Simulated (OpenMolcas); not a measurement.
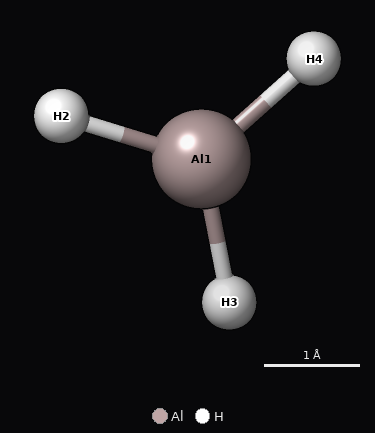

*The structure as given in the input (ball-and-stick view, seen at a tilt; atoms are numbered from 1 in the order of the input). Sticks mark near contacts.*

Bond lengths as drawn: Al–H 1.59 Å.

# Run report: AlH$_{3}$, molecular dynamics (part 1 of 4)

System: AlH$_{3}$.
Method: CASSCF/ANO-S-VDZP (OpenMolcas 26.06).

The geometry comes from this level: PBE0-D4/def2-TZVP.

### Input file
```
* AlH3 CASSCF

&GATEWAY
  Coord
  4
  angstrom
  Al       0.013700      -0.014800      -0.005100
  H        0.633200       0.670900       1.283600
  H       -1.340800      -0.832000       0.105100
  H        0.749400       0.115700      -1.403900
  Basis=ANO-S-VDZP
  Group=NoSym
  RICD
>>> COPY $CurrDir/step2.RasOrb $Project.RasOrb
>>> EXPORT MOLCAS_MAXITER=10
>>> Do While

&SEWARD

&RASSCF
  FileOrb=$Project.RasOrb
  Spin=1
  Nactel=6 0 0
  Inactive=5
  Ras2=7
  OrbListing=Nothing
  OrbAppear=Compact

&ALASKA

&DYNAMIX
  VelVer
  DT=10
  Velo=3
  Ther=0
  Temp=300
>>> EndDo
```

Machine: 1 thread of AMD EPYC (Zen 3), 192 GiB of memory available, shared host.

Command:
```bash
export MOLCAS_MEM=1860
pymolcas step7.inp > step7.log
```

### The program's output
```
--- Start Module: gateway ---

                                              &GATEWAY

                       available to each process: 1.9 GB of memory, 1 thread

++    Symmetry information:
      ---------------------

                    Character Table for C1

                             E
                    a        1  x, y, xy, Rz, z, xz, Ry, yz, Rx, I
--

++    Basis set information:
      ----------------------

      Basis set label: AL.ANO-S...4S3P1D.

      Electronic valence basis set:
      ------------------
      Associated Effective Charge  13.000000 au
      Associated Actual Charge     13.000000 au
      Nuclear Model: Point charge

      Shell  nPrim  nBasis  Cartesian Spherical Contaminant
         s      13       4        X
         p      10       3        X
         d       4       1                 X

      Basis set label: H.ANO-S...2S1P.

      Electronic valence basis set:
      ------------------
      Associated Effective Charge   1.000000 au
      Associated Actual Charge      1.000000 au
      Nuclear Model: Point charge

      Shell  nPrim  nBasis  Cartesian Spherical Contaminant
         s       7       2        X
         p       3       1        X
--

++    Molecular structure info:
      -------------------------

                    ************************************************
                    **** Cartesian Coordinates / bohr, angstrom ****
                    ************************************************

     Center  Label                x              y              z                     x              y              z
        1      AL1              0.025889      -0.027968      -0.009638              0.013700      -0.014800      -0.005100
        2      H2               1.196575       1.267817       2.425652              0.633200       0.670900       1.283600
        3      H3              -2.533745      -1.572252       0.198610             -1.340800      -0.832000       0.105100
        4      H4               1.416161       0.218641      -2.652987              0.749400       0.115700      -1.403900

                    ***************************************
                    *    InterNuclear Distances / bohr    *
                    ***************************************

               1 AL1           2 H2            3 H3            4 H4
    1 AL1      0.000000
    2 H2       2.996698        0.000000
    3 H3       2.996649        5.190471        0.000000
    4 H4       2.996826        5.190526        5.190439        0.000000

                    *******************************************
                    *    InterNuclear Distances / angstrom    *
                    *******************************************

               1 AL1           2 H2            3 H3            4 H4
    1 AL1      0.000000
    2 H2       1.585784        0.000000
    3 H3       1.585759        2.746679        0.000000
    4 H4       1.585852        2.746708        2.746662        0.000000

                    **************************************
                    *    Valence Bond Angles / degree    *
                    **************************************
                          Atom centers                 Phi
                      2 H2       1 AL1      3 H3       120.00
                      2 H2       1 AL1      4 H4       120.00
                      3 H3       1 AL1      4 H4       120.00
--

            Nuclear Potential Energy             13.59219081 au

--- Stop Module: gateway /rc=_RC_ALL_IS_WELL_ ---

>>> COPY step2.RasOrb step7.RasOrb

>>> EXPORT MOLCAS_MAXITER = 10

--- Start Module: seward ---

                                              &SEWARD

                       available to each process: 1.9 GB of memory, 1 thread

               SEWARD will generate:
                  Multipole Moment integrals up to order  2
                  Kinetic Energy integrals
                  Nuclear Attraction integrals (point charge)
                  One-Electron Hamiltonian integrals
                  Velocity integrals
                  Orbital angular momentum around (  0.0259  -0.0280  -0.0096 )
                  Velocity quadrupole around (  0.0259  -0.0280  -0.0096 )
                  RI decomposed two-electron repulsion integrals stored Cholesky style
                   - acCD auxiliary basis
                   - CD Threshold:   1.00E-04

                   Integrals are discarded if absolute value <: 1.00E-14
                   Integral cutoff threshold is set to       <: 1.00E-16

            Nuclear Potential Energy             13.59219081 au

      Basis set specifications :
      Symmetry species         a
      Basis functions           33

--- Stop Module: seward /rc=_RC_ALL_IS_WELL_ ---

--- Start Module: rasscf ---

                                              &RASSCF

                       available to each process: 1.9 GB of memory, 1 thread

      Header of the ONEINT file:
      --------------------------

      OrdInt status: non-squared

      Cartesian coordinates in angstrom:
      -----------------------------------------------------
      No.  Label        X            Y            Z
      -----------------------------------------------------
       1   AL1        0.01370000  -0.01480000  -0.00510000
       2   H2         0.63320000   0.67090000   1.28360000
       3   H3        -1.34080000  -0.83200000   0.10510000
       4   H4         0.74940000   0.11570000  -1.40390000
      -----------------------------------------------------
      Nuclear repulsion energy =   13.59219081

++    Wave function specifications:
      -----------------------------

      Number of closed shell electrons          10
      Number of electrons in active shells       6
      Max number of holes in RAS1 space          0
      Max nr of electrons in RAS3 space          0
      Number of inactive orbitals                5
      Number of active orbitals                  7
      Number of secondary orbitals              21
      Spin quantum number                      0.0
      State symmetry                             1
--

++    Orbital specifications:
      -----------------------

      Symmetry species                           1
                                                 a
      Frozen orbitals                            0
      Inactive orbitals                          5
      Active orbitals                            7
      RAS1 orbitals                              0
      RAS2 orbitals                              7
      RAS3 orbitals                              0
      Secondary orbitals                        21
      Deleted orbitals                           0
      Number of basis functions                 33
--

++    CI expansion specifications:
      ----------------------------

      Number of CSFs                           490
      Number of spin combinations              630
      Number of determinants                  1225
      Number of root(s) required                 1
      Root chosen for geometry opt.              1
      CI root used                               1

      highest root included in the CI            1
      max. size of the explicit Hamiltonian    200
--

++    Optimization specifications:
      ----------------------------

      RASSCF algorithm: LK RI/DF
      Maximum number of macro iterations       200
      Maximum number of SX iterations          100
      Threshold for RASSCF energy            1.000E-08
      Threshold for max MO rotation          1.000E-01
      Threshold for max BLB element          1.000E-04
      Level shift parameter                  5.000E-01
      Make Quasi-Newton update
--

      The MO-coefficients are taken from the file:
      step7.RasOrb
      Title: RASSCF average (pseudo-natural) orbitals

      Total molecular charge    0.00

      ************************************************************************************************************************
      *                                            Wave function control section                                             *
      ************************************************************************************************************************

                                         RASSCF iterations: Energy and convergence statistics
                                         ----------------------------------------------------

          iter iter root      energy       change     param      element    value   shift minimum  type update hh:mm:ss
 Nr of preliminary CI iterations:   3
        1   1    3    1  -243.68449796    0.00E+00   2.88E-05    8  22 1 -1.06E-05   0.03   0.00    SX    NO    0:00:00
        2   1    3    1  -243.68449797   -4.77E-10  -1.38E-05    8  21 1  3.30E-06   0.03   0.00    SX    NO    0:00:00
        3   1    2    1  -243.68449797   -4.84E-11   6.24E-06    8  21 1  1.21E-06   0.03   0.00    SX    NO    0:00:00
        4   4    3    1  -243.68449804   -7.44E-08*  1.94E-05    8  22 1  7.90E-06   0.03   0.00    SX    NO    0:00:00
        5   1    3    1  -243.68449804   -3.09E-10  -1.50E-05    8  21 1 -2.30E-06   0.03   1.30    QN   YES    0:00:00
      Convergence after  5 iterations
        6   1    3    1  -243.68449804   -3.93E-11  -1.50E-05    8  22 1 -4.88E-07   0.03   1.30    QN   YES    0:00:00

      ************************************************************************************************************************
                                                      Wave function printout:
                       occupation of active orbitals, and spin coupling of open shells (u,d: Spin up or down)
      ************************************************************************************************************************

      Note: transformation to natural orbitals
      has been made, which may change the order of the CSFs.

      printout of CI-coefficients larger than  0.05 for root  1
      energy=    -243.684498
      conf/sym  1111111     Coeff  Weight
             1  2220000   0.98208 0.96447
            14  2202000  -0.05943 0.00353
            16  2200200  -0.05281 0.00279
            18  2200ud0  -0.05958 0.00355
            19  2200020  -0.05239 0.00274
            46  2020200  -0.06090 0.00371
            61  ud20u0d  -0.07977 0.00636

      Natural orbitals and occupation numbers for root  1
      sym 1:   1.983297   1.975498   1.969358   0.008908   0.031887   0.015219   0.015832

      ************************************************************************************************************************
      *                                                    Final results                                                     *
      ************************************************************************************************************************

++    Final optimization conditions:
      ------------------------------

      Average CI energy                            -243.68449804
      RASSCF energy for state  1                   -243.68449804
      Super-CI energy                                -0.00000000
      RASSCF energy change                            0.00000000
      Max change in MO coefficients              -2.016E-05
      Max non-diagonal density matrix element    -1.500E-05
      Maximum BLB matrix element                 -4.876E-07
      (orbital pair   8,  22 in symmetry   1)
      Norm of electronic gradient            1.026E-06
--

      Final state energy(ies):
      ------------------------

::    RASSCF root number  1 Total energy:   -243.68449804
      Von Neumann Entropy (Root   1) =  0.29030

      Mulliken population analysis for root number:  1
      -----------------------------------------------

++    Molecular charges:
      ------------------

      Mulliken charges per centre
      ---------------------------

                AL1     H2      H3      H4
      Total   12.8478  1.0500  1.0500  1.0523

      N-E      0.1522 -0.0500 -0.0500 -0.0523

      Total electronic charge=   16.000000

      Total            charge=   -0.000000
--

      Expectation values of various properties for root number:  1
      -----------------------------------------------------------

++    Molecular properties:
      ---------------------

      Charge (e):
                      =   -0.0000
      Dipole Moment (debye):
      Origin of the operator (angstrom)=    0.0137   -0.0148   -0.0051
                   X= -7.3240E-03               Y=  3.3053E-04               Z=  1.1823E-02           Total=  1.3911E-02
      Quadrupole Moment (debye*angstrom):
      Origin of the operator (angstrom)=    0.0137   -0.0148   -0.0051
                  XX= -1.6760E+01              XY= -2.7665E+00              XZ=  6.5501E-01              YY= -1.4028E+01
                  YZ= -1.0367E+00              ZZ= -1.8250E+01
      In traceless form (debye*angstrom)
                  XX= -6.2042E-01              XY= -4.1498E+00              XZ=  9.8251E-01              YY=  3.4766E+00
                  YZ= -1.5550E+00              ZZ= -2.8562E+00
--

      LoProp population analysis for root number:  1
      -----------------------------------------------

++    LoProp analysis:
      ----------------

++    Static properties:
      ------------------

      LoProp Charges per center

                   AL1      H2       H3       H4
      Nuclear     13.0000   1.0000   1.0000   1.0000
      Electronic -12.3619  -1.2125  -1.2125  -1.2132

      Total        0.6381  -0.2125  -0.2125  -0.2132
--

      Natural Bond Order analysis for root number:  1

++    Natural Bond Order analysis
      ---------------------------
      Based on LoProp computed density
      -------------------------------------------------------------------------------------
      Atom A       Atom B       Bond Order
      -------------------------------------------------------------------------------------
      NBO located      0.996 non-bonded electrons on atom AL1
      NBO located      1.002 non-bonded electrons on atom AL1
      NBO located      1.000 non-bonded electrons on atom AL1
      NBO located      1.001 non-bonded electrons on atom AL1
      NBO located      1.000 non-bonded electrons on atom AL1
      The remaining    4.210 electrons are to be considered as diffuse
--

--

      Average orbitals are written to the RASORB file
      Natural orbitals for root   1 are written to the RASORB.1 file
      Spin density orbitals for root   1 are written to the SPDORB.1 file

--- Stop Module: rasscf /rc=_RC_ALL_IS_WELL_ ---
--- Module rasscf spent 1 second ---

--- Start Module: alaska ---

                                              &ALASKA

                       available to each process: 1.9 GB of memory, 1 thread

                     Threshold for contributions to the gradient: 1.000E-07

                    ********************************************
                    * Symmetry Adapted Cartesian Displacements *
                    ********************************************

           Irreducible representation : a
           Basis function(s) of irrep: x, y, xy, Rz, z, xz, Ry, yz, Rx, I

 Basis Label        Type   Center Phase
   1   AL1          x         1     1
   2   AL1          y         1     1
   3   AL1          z         1     1
   4   H2           x         2     1
   5   H2           y         2     1
   6   H2           z         2     1
   7   H3           x         3     1
   8   H3           y         3     1
   9   H3           z         3     1
  10   H4           x         4     1
  11   H4           y         4     1
  12   H4           z         4     1

                     No automatic utilization of translational and rotational invariance of the energy is employed.

 RI-ERI gradients!

 **************************************************
 *              Molecular gradients               *
 **************************************************

  Irreducible representation: a
 ------------------------------------------------------------------------------------------
                              X                       Y                       Z
 ------------------------------------------------------------------------------------------
  AL1              -1.06913967673650E-03   -1.60337964423618E-04    1.98398265399315E-03
  H2               -2.88572320933012E-03   -3.16196212803721E-03   -5.79755639834190E-03
  H3                6.16357885369512E-03    3.72647887916600E-03   -4.00115010784574E-04
  H4               -2.20871596762917E-03   -4.04178786704790E-04    4.21368875513206E-03
 ------------------------------------------------------------------------------------------

--- Stop Module: alaska /rc=_RC_ALL_IS_WELL_ ---

--- Start Module: dynamix ---

                                              &DYNAMIX
```

Cost: the OpenMolcas run behind this (4 atoms in its input) took 28 s of wall time on one thread of AMD EPYC 7R43 (Zen 3). The machine was shared, so the time is rough.
